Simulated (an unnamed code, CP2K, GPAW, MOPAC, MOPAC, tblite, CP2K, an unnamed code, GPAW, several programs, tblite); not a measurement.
# AlB3P4 from cheap methods to r2SCAN

Aim: run AlB3P4 through methods of unlike cost and see what each gets.

Program: MOPAC, tblite, CP2K, the unnamed code, GPAW (versions at each run). Level of theory: no spin polarisation, static lattice; gaps from single points on the cell relaxed beforehand with r²SCAN. These are calculated values, not measurements.

## Step 1: Starting point

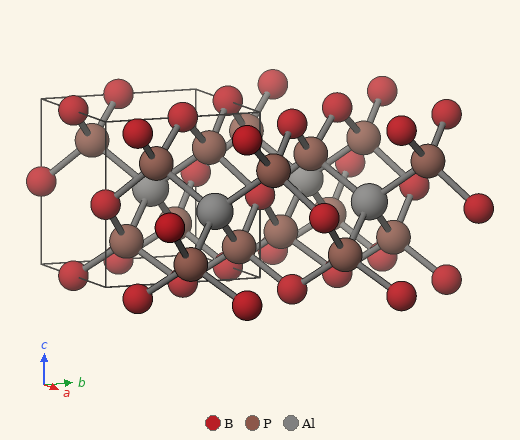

The starting structure, seen slightly off an axis (boron red, phosphorus brown, aluminium grey). 2×2×1 cells are drawn. Atoms on the faces are drawn again on the opposite ones.

As a file:

```xyz
8
Lattice="4.8031 0.0000 0.0000 0.0000 4.8031 0.0000 0.0000 0.0000 4.8031" Properties=species:S:1:pos:R:3 pbc="T T T"
B     2.4015    0.0000    0.0000
P     3.6881    1.1150    1.1150
B     0.0000    2.4015    0.0000
P     1.1150    3.6881    1.1150
B     0.0000    0.0000    2.4015
P     1.1150    1.1150    3.6881
Al    2.4015    2.4015    2.4015
P     3.6881    3.6881    3.6881
```

The structure type (ordered alloy on zincblende lattice) is imposed and need not be the compound's stable one.

## Step 2: PM6 (semi-empirical, MOPAC 23.2.5)

The gap of PM6 and PM7 is a difference of Hartree-Fock-like orbital energies, with no screening; it often comes out too large, and it hangs on the parameters.

File run.mop:

```
PM6 1SCF GRADIENTS AUX(PRECISION=6) THREADS=1
crystal as a cluster of 2x2x2 conventional cells

B 2.401543 1 0.000000 1 0.000000 1
P 3.688098 1 1.114988 1 1.114988 1
B 0.000000 1 2.401543 1 0.000000 1
P 1.114988 1 3.688098 1 1.114988 1
B 0.000000 1 0.000000 1 2.401543 1
P 1.114988 1 1.114988 1 3.688098 1
Al 2.401543 1 2.401543 1 2.401543 1
P 3.688098 1 3.688098 1 3.688098 1
B 2.401543 1 0.000000 1 4.803086 1
P 3.688098 1 1.114988 1 5.918074 1
B 0.000000 1 2.401543 1 4.803086 1
P 1.114988 1 3.688098 1 5.918074 1
B 0.000000 1 0.000000 1 7.204629 1
P 1.114988 1 1.114988 1 8.491184 1
Al 2.401543 1 2.401543 1 7.204629 1
P 3.688098 1 3.688098 1 8.491184 1
B 2.401543 1 4.803086 1 0.000000 1
P 3.688098 1 5.918074 1 1.114988 1
B 0.000000 1 7.204629 1 0.000000 1
P 1.114988 1 8.491184 1 1.114988 1
B 0.000000 1 4.803086 1 2.401543 1
P 1.114988 1 5.918074 1 3.688098 1
Al 2.401543 1 7.204629 1 2.401543 1
P 3.688098 1 8.491184 1 3.688098 1
B 2.401543 1 4.803086 1 4.803086 1
P 3.688098 1 5.918074 1 5.918074 1
B 0.000000 1 7.204629 1 4.803086 1
P 1.114988 1 8.491184 1 5.918074 1
B 0.000000 1 4.803086 1 7.204629 1
P 1.114988 1 5.918074 1 8.491184 1
Al 2.401543 1 7.204629 1 7.204629 1
P 3.688098 1 8.491184 1 8.491184 1
B 7.204629 1 0.000000 1 0.000000 1
P 8.491184 1 1.114988 1 1.114988 1
B 4.803086 1 2.401543 1 0.000000 1
P 5.918074 1 3.688098 1 1.114988 1
B 4.803086 1 0.000000 1 2.401543 1
P 5.918074 1 1.114988 1 3.688098 1
Al 7.204629 1 2.401543 1 2.401543 1
P 8.491184 1 3.688098 1 3.688098 1
B 7.204629 1 0.000000 1 4.803086 1
P 8.491184 1 1.114988 1 5.918074 1
B 4.803086 1 2.401543 1 4.803086 1
P 5.918074 1 3.688098 1 5.918074 1
B 4.803086 1 0.000000 1 7.204629 1
P 5.918074 1 1.114988 1 8.491184 1
Al 7.204629 1 2.401543 1 7.204629 1
P 8.491184 1 3.688098 1 8.491184 1
B 7.204629 1 4.803086 1 0.000000 1
P 8.491184 1 5.918074 1 1.114988 1
B 4.803086 1 7.204629 1 0.000000 1
P 5.918074 1 8.491184 1 1.114988 1
B 4.803086 1 4.803086 1 2.401543 1
P 5.918074 1 5.918074 1 3.688098 1
Al 7.204629 1 7.204629 1 2.401543 1
P 8.491184 1 8.491184 1 3.688098 1
B 7.204629 1 4.803086 1 4.803086 1
P 8.491184 1 5.918074 1 5.918074 1
B 4.803086 1 7.204629 1 4.803086 1
P 5.918074 1 8.491184 1 5.918074 1
B 4.803086 1 4.803086 1 7.204629 1
P 5.918074 1 5.918074 1 8.491184 1
Al 7.204629 1 7.204629 1 7.204629 1
P 8.491184 1 8.491184 1 8.491184 1
Tv 9.606172 1 0.000000 1 0.000000 1
Tv 0.000000 1 9.606172 1 0.000000 1
Tv 0.000000 1 0.000000 1 9.606172 1
```

Run with:

```console
mopac run.mop
```

Output, cut to the lines that bear on the results:

```text
[...]
           Empirical Formula: B24 P32 Al8  =    64 atoms
[...]
     SCF FIELD WAS ACHIEVED
[...]
                                                       MOPAC v23.2.5 Linux
          FINAL HEAT OF FORMATION =        103.12743 KCAL/MOL =     431.48517 KJ/MOL
          H.o.F. per unit cell    =         12.89093 KCAL, for 8 unit cells, unit cell = B3 P4 Al1
          GRADIENT NORM           =        419.78201          =       52.47275 PER ATOM
          IONIZATION POTENTIAL    =          8.023916 EV
          HOMO LUMO ENERGIES (EV) =         -8.024 -1.767
          NO. OF FILLED LEVELS    =        128
          MOLECULAR WEIGHT        =       1466.4526         POINT GROUP:  C3v
          VOLUME OF UNIT CELL     =        886.444 CUBIC ANGSTROMS
          DENSITY                 =          2.747 GRAMS/CC
                              A   =          9.606 ANGSTROMS
                              B   =          9.606 ANGSTROMS
                              C   =          9.606 ANGSTROMS
[...]
                             CARTESIAN COORDINATES
   1    B        2.401543000     0.000000000     0.000000000
   2    P        3.688098000     1.114988000     1.114988000
   3    B        0.000000000     2.401543000     0.000000000
   4    P        1.114988000     3.688098000     1.114988000
   5    B        0.000000000     0.000000000     2.401543000
   6    P        1.114988000     1.114988000     3.688098000
   7   Al        2.401543000     2.401543000     2.401543000
   8    P        3.688098000     3.688098000     3.688098000
   9    B        2.401543000     0.000000000     4.803086000
  10    P        3.688098000     1.114988000     5.918074000
  11    B        0.000000000     2.401543000     4.803086000
  12    P        1.114988000     3.688098000     5.918074000
  13    B        0.000000000     0.000000000     7.204629000
[...]
              NET ATOMIC CHARGES AND DIPOLE CONTRIBUTIONS
  ATOM NO.   TYPE          CHARGE      No. of ELECS.   s-Pop       p-Pop       d-Pop
    1          B          -0.722768        3.7228     1.09058     2.63219
    2          P           0.563810        4.4362     1.31797     3.06549     0.05273
    3          B          -0.722796        3.7228     1.09055     2.63224
    4          P           0.563826        4.4362     1.31795     3.06549     0.05273
    5          B          -0.722822        3.7228     1.09054     2.63229
    6          P           0.563832        4.4362     1.31793     3.06551     0.05273
    7         Al          -0.086925        3.0869     0.98409     2.04681     0.05602
    8          P           0.563823        4.4362     1.31803     3.06541     0.05273
    9          B          -0.722712        3.7227     1.09060     2.63211
   10          P           0.563801        4.4362     1.31799     3.06547     0.05273
   11          B          -0.722744        3.7227     1.09057     2.63217
   12          P           0.563819        4.4362     1.31798     3.06547     0.05273
[...]
 * JOB ENDED NORMALLY *
[...]
```

Run time: 16 s. Hardware: 1 thread of Arm Neoverse V1, shared host; peak memory 0.066 GiB.

Gap 6.26 eV. The 64 atoms of the cluster fold only a few k-points onto the zone centre, so gap and energy may not be converged in the cluster's size.

## Step 3: PM7 (semi-empirical, MOPAC 23.2.5)

File run.mop:

```
PM7 1SCF GRADIENTS AUX(PRECISION=6) THREADS=1
crystal as a cluster of 2x2x2 conventional cells

B 2.401543 1 0.000000 1 0.000000 1
P 3.688098 1 1.114988 1 1.114988 1
B 0.000000 1 2.401543 1 0.000000 1
P 1.114988 1 3.688098 1 1.114988 1
B 0.000000 1 0.000000 1 2.401543 1
P 1.114988 1 1.114988 1 3.688098 1
Al 2.401543 1 2.401543 1 2.401543 1
P 3.688098 1 3.688098 1 3.688098 1
B 2.401543 1 0.000000 1 4.803086 1
P 3.688098 1 1.114988 1 5.918074 1
B 0.000000 1 2.401543 1 4.803086 1
P 1.114988 1 3.688098 1 5.918074 1
B 0.000000 1 0.000000 1 7.204629 1
P 1.114988 1 1.114988 1 8.491184 1
Al 2.401543 1 2.401543 1 7.204629 1
P 3.688098 1 3.688098 1 8.491184 1
B 2.401543 1 4.803086 1 0.000000 1
P 3.688098 1 5.918074 1 1.114988 1
B 0.000000 1 7.204629 1 0.000000 1
P 1.114988 1 8.491184 1 1.114988 1
B 0.000000 1 4.803086 1 2.401543 1
P 1.114988 1 5.918074 1 3.688098 1
Al 2.401543 1 7.204629 1 2.401543 1
P 3.688098 1 8.491184 1 3.688098 1
B 2.401543 1 4.803086 1 4.803086 1
P 3.688098 1 5.918074 1 5.918074 1
B 0.000000 1 7.204629 1 4.803086 1
P 1.114988 1 8.491184 1 5.918074 1
B 0.000000 1 4.803086 1 7.204629 1
P 1.114988 1 5.918074 1 8.491184 1
Al 2.401543 1 7.204629 1 7.204629 1
P 3.688098 1 8.491184 1 8.491184 1
B 7.204629 1 0.000000 1 0.000000 1
P 8.491184 1 1.114988 1 1.114988 1
B 4.803086 1 2.401543 1 0.000000 1
P 5.918074 1 3.688098 1 1.114988 1
B 4.803086 1 0.000000 1 2.401543 1
P 5.918074 1 1.114988 1 3.688098 1
Al 7.204629 1 2.401543 1 2.401543 1
P 8.491184 1 3.688098 1 3.688098 1
B 7.204629 1 0.000000 1 4.803086 1
P 8.491184 1 1.114988 1 5.918074 1
B 4.803086 1 2.401543 1 4.803086 1
P 5.918074 1 3.688098 1 5.918074 1
B 4.803086 1 0.000000 1 7.204629 1
P 5.918074 1 1.114988 1 8.491184 1
Al 7.204629 1 2.401543 1 7.204629 1
P 8.491184 1 3.688098 1 8.491184 1
B 7.204629 1 4.803086 1 0.000000 1
P 8.491184 1 5.918074 1 1.114988 1
B 4.803086 1 7.204629 1 0.000000 1
P 5.918074 1 8.491184 1 1.114988 1
B 4.803086 1 4.803086 1 2.401543 1
P 5.918074 1 5.918074 1 3.688098 1
Al 7.204629 1 7.204629 1 2.401543 1
P 8.491184 1 8.491184 1 3.688098 1
B 7.204629 1 4.803086 1 4.803086 1
P 8.491184 1 5.918074 1 5.918074 1
B 4.803086 1 7.204629 1 4.803086 1
P 5.918074 1 8.491184 1 5.918074 1
B 4.803086 1 4.803086 1 7.204629 1
P 5.918074 1 5.918074 1 8.491184 1
Al 7.204629 1 7.204629 1 7.204629 1
P 8.491184 1 8.491184 1 8.491184 1
Tv 9.606172 1 0.000000 1 0.000000 1
Tv 0.000000 1 9.606172 1 0.000000 1
Tv 0.000000 1 0.000000 1 9.606172 1
```

Run with:

```console
mopac run.mop
```

Output, cut to the lines that bear on the results:

```text
[...]
           Empirical Formula: B24 P32 Al8  =    64 atoms
[...]
     SCF FIELD WAS ACHIEVED
[...]
                                                       MOPAC v23.2.5 Linux
          FINAL HEAT OF FORMATION =       -211.12972 KCAL/MOL =    -883.36674 KJ/MOL
          H.o.F. per unit cell    =        -26.39121 KCAL, for 8 unit cells, unit cell = B3 P4 Al1
          GRADIENT NORM           =        992.34679          =       124.04335 PER ATOM
          IONIZATION POTENTIAL    =          9.227029 EV
          HOMO LUMO ENERGIES (EV) =         -9.227 -3.733
          NO. OF FILLED LEVELS    =        128
          MOLECULAR WEIGHT        =       1466.4526         POINT GROUP:  C3v
          VOLUME OF UNIT CELL     =        886.444 CUBIC ANGSTROMS
          DENSITY                 =          2.747 GRAMS/CC
                              A   =          9.606 ANGSTROMS
                              B   =          9.606 ANGSTROMS
                              C   =          9.606 ANGSTROMS
[...]
              NET ATOMIC CHARGES AND DIPOLE CONTRIBUTIONS
  ATOM NO.   TYPE          CHARGE      No. of ELECS.   s-Pop       p-Pop       d-Pop
    1          B           0.212126        2.7879     0.50197     2.28590
    2          P          -0.224116        5.2241     1.53061     3.51612     0.17739
    3          B           0.212140        2.7879     0.50198     2.28588
    4          P          -0.224114        5.2241     1.53060     3.51613     0.17739
    5          B           0.212139        2.7879     0.50198     2.28588
    6          P          -0.224109        5.2241     1.53060     3.51612     0.17739
    7         Al           0.259644        2.7404     0.28760     1.61607     0.83669
    8          P          -0.223918        5.2239     1.53060     3.51592     0.17740
    9          B           0.212200        2.7878     0.50197     2.28583
   10          P          -0.224011        5.2240     1.53060     3.51602     0.17739
   11          B           0.212209        2.7878     0.50198     2.28581
   12          P          -0.224008        5.2240     1.53060     3.51602     0.17739
[...]
 * JOB ENDED NORMALLY *
[...]
```

Wall time 11 s (1 thread of Arm Neoverse V1, shared host); peak memory 0.066 GiB.

Gap 5.49 eV. The 64 atoms of the cluster fold only a few k-points onto the zone centre, so gap and energy may not be converged in the cluster's size.

Further single points at scaled volumes (the reference cell, shape and fractional coordinates held; logs not shown):

| volume (Å³/atom) | energy (meV/atom, from the lowest) |
| --- | --- |
| 12.19 | 996.6 |
| 13.02 | 556.6 |
| 13.85 | 268.7 |
| 14.68 | 92.8 |
| 15.51 | 0.0 |

The lowest point lies at the end of the range, so no fit is made.

## Step 4: GFN1-xTB (tight binding, tblite 0.8.0)

File run.py:

```python
import json
from ase import Atoms
from ase.build import make_supercell
from ase.units import Bohr, GPa, Hartree
from tblite.interface import Calculator

atoms = Atoms(['B', 'P', 'B', 'P', 'B', 'P', 'Al', 'P'],
              cell=[[4.80308612, 0.0, 0.0], [0.0, 4.80308612, 0.0], [0.0, 0.0, 4.80308612]],
              scaled_positions=[[0.5, 0.0, 0.0], [0.767860061, 0.232139939, 0.232139939], [0.0, 0.5, 0.0], [0.232139939, 0.767860061, 0.232139939], [0.0, 0.0, 0.5], [0.232139939, 0.232139939, 0.767860061], [0.5, 0.5, 0.5], [0.767860061, 0.767860061, 0.767860061]],
              pbc=True)
cluster = make_supercell(atoms, [[2, 0, 0], [0, 2, 0], [0, 0, 2]])
calc = Calculator('GFN1-xTB', cluster.numbers, cluster.positions / Bohr, lattice=cluster.cell[:] / Bohr, periodic=cluster.pbc)
calc.set('temperature', 0.02 / Hartree)
calc.set('max-iter', 150)
res = calc.singlepoint()
levels = res.get('orbital-energies') * Hartree
nv = round(res.get('orbital-occupations').sum() / 2)
cells = len(cluster) // len(atoms)
out = {'energy_per_cell': res.get('energy') * Hartree / cells, 'homo': levels[nv - 1], 'lumo': levels[nv],
       'stress': (-res.get('virial') * Hartree / cluster.get_volume() / GPa).tolist(), 'charges': res.get('charges')[:len(atoms)].tolist(), 'electrons': 2 * nv / cells}
json.dump(out, open('results.json', 'w'))
for key, value in out.items():
    print(key, value)
```

Run with:

```console
python run.py
```

Output:

```text
------------------------------------------------------------
  cycle        total energy    energy error   density error
------------------------------------------------------------
      1     -129.1973298919  -1.2955228E+02   5.8232558E-01
      2     -129.1938422176   3.4876743E-03   3.5362682E-01
      3     -128.7655702293   4.2827199E-01   1.2369677E-01
      4     -129.2186115746  -4.5304135E-01   3.5328178E-03
      5     -129.2188883924  -2.7681778E-04   1.5105349E-03
      6     -129.2189048262  -1.6433806E-05   6.3051163E-04
      7     -129.2189092284  -4.4022192E-06   2.8331833E-05
      8     -129.2189093054  -7.6933361E-08   5.5140936E-06
------------------------------------------------------------

energy_per_cell -439.52820284446625
homo -8.395694830445331
lumo -8.060817669562324
stress [[4.559763361917326, 5.440652808736321e-08, 5.4406340366494156e-08], [5.440652805003663e-08, 4.55976336191783, 5.440686109523774e-08], [5.4406339473855526e-08, 5.4406860239392475e-08, 4.55976336191743]]
charges [0.04412490009938663, -0.05556123900702823, 0.04412490009938752, -0.055561239007106605, 0.044124900099369535, -0.05556123900706845, 0.08980514811930407, -0.05557123960067024]
electrons 32.0
```

Hardware: 1 thread of Arm Neoverse V1, shared host.

Gap 0.33 eV; pressure 4.6 GPa. The 64 atoms of the cluster fold only a few k-points onto the zone centre, so gap and energy may not be converged in the cluster's size.

Further single points at scaled volumes (the reference cell, shape and fractional coordinates held; logs not shown):

| volume (Å³/atom) | energy (meV/atom, from the lowest) |
| --- | --- |
| 12.19 | 167.0 |
| 13.02 | 52.2 |
| 13.85 | 2.6 |
| 14.68 | 0.0 |
| 15.51 | 29.5 |

A third-order Birch-Murnaghan fit gives V₀ = 14.32 Å³ an atom and B₀ = 125 GPa, with shape and fractional coordinates held.

## Step 5: GFN2-xTB (tight binding, tblite 0.8.0)

File run.py:

```python
import json
from ase import Atoms
from ase.build import make_supercell
from ase.units import Bohr, GPa, Hartree
from tblite.interface import Calculator

atoms = Atoms(['B', 'P', 'B', 'P', 'B', 'P', 'Al', 'P'],
              cell=[[4.80308612, 0.0, 0.0], [0.0, 4.80308612, 0.0], [0.0, 0.0, 4.80308612]],
              scaled_positions=[[0.5, 0.0, 0.0], [0.767860061, 0.232139939, 0.232139939], [0.0, 0.5, 0.0], [0.232139939, 0.767860061, 0.232139939], [0.0, 0.0, 0.5], [0.232139939, 0.232139939, 0.767860061], [0.5, 0.5, 0.5], [0.767860061, 0.767860061, 0.767860061]],
              pbc=True)
cluster = make_supercell(atoms, [[2, 0, 0], [0, 2, 0], [0, 0, 2]])
calc = Calculator('GFN2-xTB', cluster.numbers, cluster.positions / Bohr, lattice=cluster.cell[:] / Bohr, periodic=cluster.pbc)
calc.set('temperature', 0.02 / Hartree)
calc.set('max-iter', 150)
res = calc.singlepoint()
levels = res.get('orbital-energies') * Hartree
nv = round(res.get('orbital-occupations').sum() / 2)
cells = len(cluster) // len(atoms)
out = {'energy_per_cell': res.get('energy') * Hartree / cells, 'homo': levels[nv - 1], 'lumo': levels[nv],
       'stress': (-res.get('virial') * Hartree / cluster.get_volume() / GPa).tolist(), 'charges': res.get('charges')[:len(atoms)].tolist(), 'electrons': 2 * nv / cells}
json.dump(out, open('results.json', 'w'))
for key, value in out.items():
    print(key, value)
```

Run with:

```console
python run.py
```

Output:

```text
------------------------------------------------------------
  cycle        total energy    energy error   density error
------------------------------------------------------------
      1     -115.0889681491  -1.1600252E+02   3.5258405E-01
      2     -103.1717788452   1.1917189E+01   4.3280555E-01
      3     -117.8642384830  -1.4692460E+01   1.7253381E-01
      4     -116.4145171119   1.4497214E+00   1.5005436E-01
      5     -119.0212841503  -2.6067670E+00   3.9966286E-02
      6     -119.1437399504  -1.2245580E-01   2.2396823E-02
      7     -119.1599149887  -1.6175038E-02   5.9409350E-03
      8     -119.1223783466   3.7536642E-02   1.5786545E-02
      9     -119.1605062350  -3.8127888E-02   2.4051818E-03
     10     -119.1611154686  -6.0923353E-04   5.7943113E-04
     11     -119.1611560987  -4.0630098E-05   2.8362724E-04
     12     -119.1611569137  -8.1506437E-07   1.7691185E-04
     13     -119.1611579596  -1.0458680E-06   5.5075500E-05
     14     -119.1611581507  -1.9110652E-07   4.1481679E-05
     15     -119.1611583655  -2.1474703E-07   2.0865632E-05
     16     -119.1611584285  -6.3055040E-08   3.3826642E-06
------------------------------------------------------------

energy_per_cell -405.3175351386221
homo -8.984727284692207
lumo -7.488263617148867
stress [[4.656512722729593, -1.654133735166565e-06, -1.654133719651957e-06], [-1.6541337340526333e-06, 4.656512722729371, -1.6541337349394647e-06], [-1.654133719093125e-06, -1.6541337336895573e-06, 4.656512722729501]]
charges [0.24261808738736756, -0.24718344757002564, 0.24261808738764112, -0.24718344757006555, 0.24261808738742507, -0.24718344757003116, 0.2608231557537304, -0.2471615808891458]
electrons 32.0
```

Gap 1.50 eV; pressure 4.7 GPa. The 64 atoms of the cluster fold only a few k-points onto the zone centre, so gap and energy may not be converged in the cluster's size.

Further single points at scaled volumes (the reference cell, shape and fractional coordinates held; logs not shown):

| volume (Å³/atom) | energy (meV/atom, from the lowest) |
| --- | --- |
| 12.19 | 166.3 |
| 13.02 | 53.0 |
| 13.85 | 3.7 |
| 14.68 | 0.0 |
| 15.51 | 29.8 |

A third-order Birch-Murnaghan fit gives V₀ = 14.33 Å³ an atom and B₀ = 125 GPa, with shape and fractional coordinates held.

[end of part 1 of 2]
